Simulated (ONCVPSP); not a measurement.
# Sr: an input that ONCVPSP accepts and what odd changes do to it

Aim: generate and test a potential, then make single odd or senseless changes to its input and see how the program answers each.

Program: ONCVPSP 4.0.1. Reference atom: PBE, scalar-relativistic, spherical and spin-unpolarised. All values are calculated.

8 further runs of the same task are left out: 6 that didn't finish, 2 set aside as unsound or not needed.

### 1 Settings

The settings as typed:

* element: strontium (Sr, Z = 38)
* type: optimised norm-conserving Vanderbilt (ONCV)
* frozen core: [Ar] 3d10
* valence charge: 10
* reference configuration: 4s2 4p6 5s1 5p1
* partial waves: 4s+5s: rc 2.20 bohr, ncon 3, nbas 8, qcut 7 1/bohr, 2 projectors; 4p+5p: rc 3.05 bohr, ncon 4, nbas 7, qcut 5.4 1/bohr, 2 projectors; d scattering state at 0.02 Ha: rc 2.30 bohr, ncon 3, nbas 6, qcut 4.9 1/bohr, 2 projectors, debl 3 Ha; f scattering state at 0.06 Ha: rc 2.95 bohr, ncon 4, nbas 8, qcut 3.9 1/bohr, 2 projectors, debl 3.4 Ha
* local potential: polynomial inside 1.95 bohr (lpopt 5, dvloc0 3 Ha)
* core correction: Teter function, fcfact 3.75, rcfact 1.75

An earlier all-electron run gives the scale for the radii.

All-electron outer shells of the reference configuration (PBE, scalar-relativistic, ld1.x):

```json
{"shell": "3d", "level (eV)": "-129.37", "outermost node (bohr)": "–", "outermost maximum (bohr)": "0.38"}
{"shell": "4s", "level (eV)": "-42.22", "outermost node (bohr)": "0.59", "outermost maximum (bohr)": "1.19"}
{"shell": "4p", "level (eV)": "-24.12", "outermost node (bohr)": "0.61", "outermost maximum (bohr)": "1.33"}
{"shell": "5s", "level (eV)": "-4.18", "outermost node (bohr)": "1.64", "outermost maximum (bohr)": "3.62"}
{"shell": "4d", "level (eV)": "-2.17", "outermost node (bohr)": "0.65", "outermost maximum (bohr)": "2.04"}
{"shell": "5p", "level (eV)": "-1.83", "outermost node (bohr)": "1.95", "outermost maximum (bohr)": "4.77"}
```

### 2 The unchanged input

Contents of Sr.dat:

```
# ATOM AND REFERENCE CONFIGURATION
# atsym  z   nc   nv     iexc    psfile
  Sr 38.00    6    4        4      upf
#
#   n    l    f
    1    0    2.00
    2    0    2.00
    2    1    6.00
    3    0    2.00
    3    1    6.00
    3    2   10.00
    4    0    2.00
    4    1    6.00
    5    0    1.00
    5    1    1.00
#
# PSEUDOPOTENTIAL AND OPTIMIZATION
# lmax
    3
#
#   l,   rc,      ep,       ncon, nbas, qcut
    0    2.20    0.00    3    8    7.00
    1    3.05    0.00    4    7    5.40
    2    2.30    0.02    3    6    4.90
    3    2.95    0.06    4    8    3.90
#
# LOCAL POTENTIAL
# lloc, lpopt,  rc(5),   dvloc0
    4    5    1.95    3.00
#
# VANDERBILT-KLEINMAN-BYLANDER PROJECTORs
# l, nproj, debl
    0    2    1.00
    1    2    3.10
    2    2    3.00
    3    2    3.40
#
# MODEL CORE CHARGE
# icmod, fcfact, rcfact
    3    3.75    1.75
#
# LOG DERIVATIVE ANALYSIS
# epsh1, epsh2, depsh
   -3.00    5.00    0.02
#
# OUTPUT GRID
# rlmax, drl
    6.00    0.01
#
# TEST CONFIGURATIONS
# ncnf
    4
# nvcnf
#   n    l    f
    4
    4    0    2.00
    4    1    6.00
    5    0    2.00
    5    1    0.00
#
    4
    4    0    2.00
    4    1    6.00
    5    0    1.00
    5    1    0.00
#
    4
    4    0    2.00
    4    1    6.00
    5    0    0.00
    5    1    0.00
#
    4
    4    0    2.00
    4    1    5.00
    5    0    2.00
    5    1    0.00
#
```

The run is started by

```bash
$ oncvpsp.x < Sr.dat > Sr.out
```

Output in Sr.out (without the consistency checks and plot data):

```text
ONCVPSP  (Optimized Norm-Conservinng Vanderbilt PSeudopotential)
scalar-relativistic version 4.0.1

#   n    l    f        energy (Ha)
    1    0    2.00    -5.8573899E+02
    2    0    2.00    -7.9355760E+01
    2    1    6.00    -7.0516162E+01
    3    0    2.00    -1.2315867E+01
    3    1    6.00    -9.4631387E+00
    3    2   10.00    -4.7541186E+00
    4    0    2.00    -1.5517036E+00
    4    1    6.00    -8.8632070E-01
    5    0    1.00    -1.5363416E-01
    5    1    1.00    -6.7086306E-02

Reference configufation results
  iterations    22
  all-electron total energy (Ha)   -3.17940836D+03

Begin loop to  construct optimized pseudo wave functions
and semi-local pseudopoentials for all angular momenta

Calculating optimized projector #   1

 for l=   0

    Fraction of norm inside rc  0.945882
    Optimizing pswf for qcut=   7.00 a_B^-1,  ecut=  24.53 Ha
    Residual kinetic energy error=  1.07D-08 Ha

    Energy error per electron        Cutoff
         Ha          eV             Ha
         0.01000     0.27211        9.60
         0.00100     0.02721       13.35
         0.00010     0.00272       16.26
         0.00001     0.00027       18.72

Calculating optimized projector #   2

 for l=   0

    Fraction of norm inside rc  0.055828
    Optimizing pswf for qcut=   7.00 a_B^-1,  ecut=  24.53 Ha
    Residual kinetic energy error=  3.03D-09 Ha

    Energy error per electron        Cutoff
         Ha          eV             Ha
         0.01000     0.27211        5.68
         0.00100     0.02721       11.13
         0.00010     0.00272       14.78
         0.00001     0.00027       17.39

Calculating optimized projector #   1

 for l=   1

    Fraction of norm inside rc  0.980506
    Optimizing pswf for qcut=   5.40 a_B^-1,  ecut=  14.56 Ha
    Residual kinetic energy error=  1.15D-08 Ha

    Energy error per electron        Cutoff
         Ha          eV             Ha
         0.01000     0.27211        5.94
         0.00100     0.02721        7.99
         0.00010     0.00272        9.69
         0.00001     0.00027       11.08

Calculating optimized projector #   2

 for l=   1

    Fraction of norm inside rc  0.068099
    Optimizing pswf for qcut=   5.40 a_B^-1,  ecut=  14.56 Ha
    Residual kinetic energy error=  2.20D-08 Ha

    Energy error per electron        Cutoff
         Ha          eV             Ha
         0.01000     0.27211        3.66
         0.00100     0.02721        5.92
         0.00010     0.00272        8.00
         0.00001     0.00027        9.98

WARNING wellstate: moderately localized bound state found for n= 4 l=  2
WARNING scattering state with energy  0.05000000
WARNING will be used for the first projector

   Wellstate for l =  2  n =  5
     eigenvalue =   0.0500
     asymptotic potential =   0.5500
     half-point radius = 20.1322

   Wellstate for l =  2  n =  7
     eigenvalue =   3.0500
     asymptotic potential =   3.5500
     half-point radius =  4.4501

Calculating optimized projector #   1

 for l=   2

    Fraction of norm inside rc  0.090492
    Optimizing pswf for qcut=   4.90 a_B^-1,  ecut=  11.99 Ha
    Residual kinetic energy error=  8.34D-06 Ha

    Energy error per electron        Cutoff
         Ha          eV             Ha
         0.01000     0.27211        4.88
         0.00100     0.02721        7.74
         0.00010     0.00272        9.95
         0.00001     0.00027       12.02

Calculating optimized projector #   2

 for l=   2

    Fraction of norm inside rc  0.155388
    Optimizing pswf for qcut=   4.90 a_B^-1,  ecut=  11.99 Ha
    Residual kinetic energy error=  2.60D-03 Ha

    Energy error per electron        Cutoff
         Ha          eV             Ha
         0.01000     0.27211       10.29
         0.00100     0.02721       14.34
         0.00010     0.00272       32.71
         0.00001     0.00027       47.87

   Wellstate for l =  3  n =  4
     eigenvalue =   0.0600
     asymptotic potential =   0.5600
     half-point radius = 27.1717

   Wellstate for l =  3  n =  7
     eigenvalue =   3.4600
     asymptotic potential =   3.9600
     half-point radius =  4.6966

Calculating optimized projector #   1

 for l=   3

    Fraction of norm inside rc  0.001682
    Optimizing pswf for qcut=   3.89 a_B^-1,  ecut=   7.58 Ha
    Residual kinetic energy error=  2.81D-07 Ha

    Energy error per electron        Cutoff
         Ha          eV             Ha
         0.01000     0.27211        0.27
         0.00100     0.02721        0.71
         0.00010     0.00272        2.45
         0.00001     0.00027        4.76

Calculating optimized projector #   2

 for l=   3

    Fraction of norm inside rc  0.270601
    Optimizing pswf for qcut=   3.89 a_B^-1,  ecut=   7.58 Ha
    Residual kinetic energy error=  2.05D-01 Ha

    Energy error per electron        Cutoff
         Ha          eV             Ha
         0.01000     0.27211       30.53
         0.00100     0.02721       39.00
         0.00010     0.00272       48.20
         0.00001     0.00027       69.42

Construct Vanderbilt / Kleinmman-Bylander projectors

B matrix Hermiticity error, ll=   0
   1   2    7.8253E-05

  Orthonormal projector coefficients  1.2740E+01 -1.2237E+00

B matrix Hermiticity error, ll=   1
   1   2    2.7626E-05

  Orthonormal projector coefficients -1.6617E+00 -1.0138E+00

B matrix Hermiticity error, ll=   2
   1   2   -4.6807E-05

  Orthonormal projector coefficients -2.1340E+00 -5.3154E-01

B matrix Hermiticity error, ll=   3
   1   2   -2.9195E-06

  Orthonormal projector coefficients -3.2633E+00 -5.8566E-01

Model core correction analysis
  based on d2Exc/dn_idn_j

d2excae - all-electron derivatives

   -3.288456D-02   -2.881734D-02   -2.224597D-03   -1.100492D-03
   -2.881741D-02   -2.797334D-02   -3.338229D-03   -1.183613D-03
   -2.223673D-03   -3.336717D-03   -2.825426D-02   -2.152220D-02
   -1.100406D-03   -1.183389D-03   -2.150768D-02   -2.511732D-02

d2excps - pseudofunction derivatives with no core correction

   -3.840895D-02   -3.193830D-02   -2.796536D-03   -1.317081D-03
   -3.193925D-02   -2.981675D-02   -3.706754D-03   -1.325829D-03
   -2.795731D-03   -3.705284D-03   -2.829999D-02   -2.154141D-02
   -1.317074D-03   -1.325619D-03   -2.152689D-02   -2.512575D-02

rms 2nd derivative error    1.845037E-03

rmatch, rhocmatch    0.9269    5.2848

Teter function model core charge with specified parameters

d2excps - pseudofunction derivatives with core correction

   -2.499454D-02   -2.272808D-02   -1.870764D-03   -8.328693D-04
   -2.272799D-02   -2.284723D-02   -3.094140D-03   -9.865014D-04
   -1.869816D-03   -3.092613D-03   -2.816104D-02   -2.149394D-02
   -8.327437D-04   -9.862633D-04   -2.147934D-02   -2.510149D-02

rms 2nd derivative error    3.194630E-03

Pseudoatom total energy  -31.284200

Diagnostic tests using Vanderbilt-Kleinman-Bylander pseudopotentials
  1 or more projectors used as specified by nproj input data

   l    rcore       rmatch      e in        delta e   norm test  slope test

   0   2.2066103   2.2736077  -1.5517036   0.0000003   1.0000905   1.0000856
   0   2.2066103   2.2736077  -0.1536342   0.0000013   1.0000214   1.0000155

   1   3.0662995   3.1593990  -0.8863207  -0.0000011   1.0000836   1.0000784
   1   3.0662995   3.1593990  -0.0670863   0.0000003   1.0000076   1.0000078

   2   2.3009729   2.3708354   0.0500000  -0.0000232   1.0000218   1.0000218
   2   2.3009729   2.3708354   3.0500000  -0.0000665   1.0001140   1.0001140

   3   2.9581943   3.0480115   0.0600000   0.0000023   1.0000003   1.0000003
   3   2.9581943   3.0480115   3.4600000   0.0000023   0.9999060   0.9999060

 Testing for bound ghosts
   n   l    E NL Schr. Eq   E Basis Diag.   E Cutoff

   1   0       -1.551703       -1.551702     54.28
   2   0       -0.153633       -0.118793     54.28

   2   1       -0.886322       -0.886303     23.94
   3   1       -0.067086       -0.052156     23.94

   3   2       -0.079767       -0.068531     34.77

 Testing for highly-localized positive-energy ghosts
       l    <radius>/rc     E Basis Diag.   E Cutoff

       0        0.849062       21.165671     54.28  WARNING - GHOST(+)

       0        0.942412       21.705017     54.28  WARNING - GHOST(+)

Test configuration 0

   n   l     f        eae           eps        diff
   1   0  2.0000 -585.73898845
   2   0  2.0000  -79.35576002
   2   1  6.0000  -70.51616158
   3   0  2.0000  -12.31586684
   3   1  6.0000   -9.46313869
   3   2 10.0000   -4.75411860
   4   0  2.0000   -1.55170364   -1.55170337    2.73D-07
   4   1  6.0000   -0.88632070   -0.88632177   -1.06D-06
   5   0  1.0000   -0.15363416   -0.15363291    1.26D-06
   5   1  1.0000   -0.06708631   -0.06708601    2.94D-07

    Total energies and differences
      AE_ref= -3.17940836D+03  AE_tst= -3.17940836D+03  dif=  0.00D+00
      PS_ref= -3.12842005D+01  PS_tst= -3.12842005D+01  dif= -6.32D-13
      PSP excitation error=  6.32D-13

Test configuration 1

   n   l     f        eae           eps        diff
   1   0  2.0000 -585.68928267
   2   0  2.0000  -79.30605834
   2   1  6.0000  -70.46650741
   3   0  2.0000  -12.26617313
   3   1  6.0000   -9.41346860
   3   2 10.0000   -4.70447241
   4   0  2.0000   -1.50306254   -1.50307737   -1.48D-05
   4   1  6.0000   -0.83869822   -0.83876827   -7.01D-05
   5   0  2.0000   -0.12958662   -0.12956869    1.79D-05

    Total energies and differences
      AE_ref= -3.17940836D+03  AE_tst= -3.17949285D+03  dif= -8.45D-02
      PS_ref= -3.12842005D+01  PS_tst= -3.13686789D+01  dif= -8.45D-02
      PSP excitation error= -1.76D-05

Test configuration 2

   n   l     f        eae           eps        diff
   1   0  2.0000 -585.92572356
   2   0  2.0000  -79.54203432
   2   1  6.0000  -70.70250960
   3   0  2.0000  -12.50169746
   3   1  6.0000   -9.64896397
   3   2 10.0000   -4.93992021
   4   0  2.0000   -1.73573789   -1.73584583   -1.08D-04
   4   1  6.0000   -1.06992142   -1.06999355   -7.21D-05
   5   0  1.0000   -0.30679261   -0.30679225    3.58D-07

    Total energies and differences
      AE_ref= -3.17940836D+03  AE_tst= -3.17927657D+03  dif=  1.32D-01
      PS_ref= -3.12842005D+01  PS_tst= -3.11523981D+01  dif=  1.32D-01
      PSP excitation error= -1.71D-05

Test configuration 3

   n   l     f        eae           eps        diff
   1   0  2.0000 -586.20863026
   2   0  2.0000  -79.82407011
   2   1  6.0000  -70.98458850
   3   0  2.0000  -12.78288192
   3   1  6.0000   -9.93009147
   3   2 10.0000   -5.22095918
   4   0  2.0000   -2.01109303   -2.01154478   -4.52D-04
   4   1  6.0000   -1.34197043   -1.34221867   -2.48D-04

    Total energies and differences
      AE_ref= -3.17940836D+03  AE_tst= -3.17887211D+03  dif=  5.36D-01
      PS_ref= -3.12842005D+01  PS_tst= -3.07478240D+01  dif=  5.36D-01
      PSP excitation error= -1.26D-04

Test configuration 4

   n   l     f        eae           eps        diff
   1   0  2.0000 -586.20210856
   2   0  2.0000  -79.81014487
   2   1  6.0000  -70.97180689
   3   0  2.0000  -12.76184417
   3   1  6.0000   -9.90897234
   3   2 10.0000   -5.19938771
   4   0  2.0000   -1.93825850   -1.94253555   -4.28D-03
   4   1  5.0000   -1.25254103   -1.25632741   -3.79D-03
   5   0  2.0000   -0.36758186   -0.36758501   -3.14D-06

    Total energies and differences
      AE_ref= -3.17940836D+03  AE_tst= -3.17845252D+03  dif=  9.56D-01
      PS_ref= -3.12842005D+01  PS_tst= -3.03263274D+01  dif=  9.58D-01
      PSP excitation error= -2.04D-03
```

It took 4.7 s on 1 thread, shared host.

The projector energies used in the d channel were 0.050, 3.050 Ha; the program set a typed value aside.

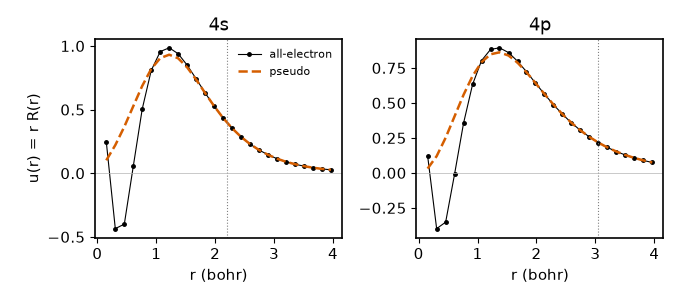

Bound waves of the atom and their pseudo partners (4s, 4p), with the matching radii dotted. The curves join 26 sampled radii, too few to resolve the innermost nodes.

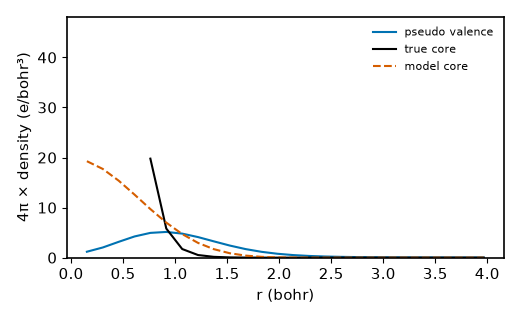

Valence density, true core and model core. The true core is left out near the nucleus, where the program caps it.

(Continued in part 2 of 2.)
